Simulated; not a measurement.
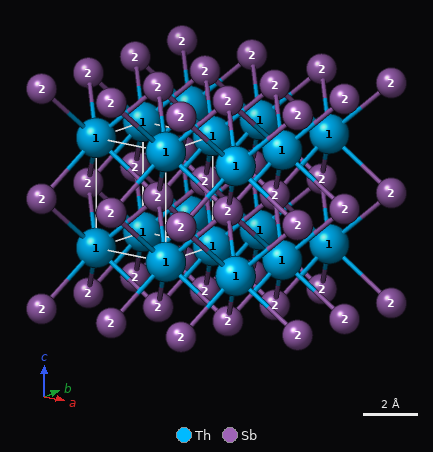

Crystalline ThSb (built on the WC type) (coarse preliminary run), before the relaxation. The picture is a ball-and-stick view of the cell of the calculation, repeated 2 × 2 × 1 with one cell outlined, seen slightly off an axis.

Case: volume 34.084 Å^3/atom.

The calculation used DFT PBEsol, scalar-relativistic, plane waves, PAW.

Input file:
```yaml
crystal:
  lattice:
    - [4.3615287066, 0.0, 0.0]
    - [-2.1807643533, 3.7771946593, 0.0]
    - [0.0, 0.0, 4.1377694464]
  atoms:
    - { symbol: Th, position: [0.0, 0.0, 0.0] }
    - { symbol: Sb, position: [0.6666666667, 0.3333333333, 0.5] }
basis:
  ecutwfc: 420
  ecutrho_ratio: 4
kpoints:
  mp_grid: { grid: [6, 6, 4] }
hamiltonian:
  xc: pbesol
scf:
  occupations: { method: gaussian, width: 0.05 }
output:
  forces: true
  stress: true
  eigenvalues: true
relax:
  f_tol: 0.04
  max_steps: 40
  cell: { stress_tol: 0.4, fix: [volume] }
```

### Where does the relaxation end?

After 1 accepted move (2 points after the start) the energy has fallen by 1.7 meV per cell of the calculation. All forces vanish by symmetry, so only the cell relaxes. Pressure: −5.23 GPa at the start and −5.50 GPa at the end. The SCF was repeated once at an unchanged geometry on a basis and grid sized afresh for the cell, which shifted the energy by less than 0.05 meV per cell of the calculation at most. The atoms keep their places relative to the cell (all moves are under 0.005 Å). The drawn cell changes at constant volume: a = b 4.362 → 4.334 Å (−0.6 %), c 4.138 → 4.191 Å (+1.3 %). Near-neighbour distances that change, for instance: Th1–Sb2 3.259 → 3.264 Å. The space group stays P-6m2 (No. 187). The run took of the order of 20 core-seconds on a shared host.

The structure at the end:

```
Th Sb
1.0
     4.33396    0.00000    0.00000
    -2.16698    3.75332    0.00000
     0.00000    0.00000    4.19057
Th Sb
1 1
Direct
  0.00000 0.00000 0.00000
  0.66667 0.33333 0.50000
```

The end point in the same view:

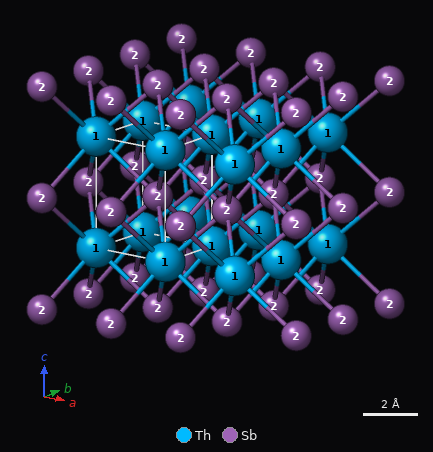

Limits of the set-up: the k-point mesh is coarse for a cell with partly filled bands.
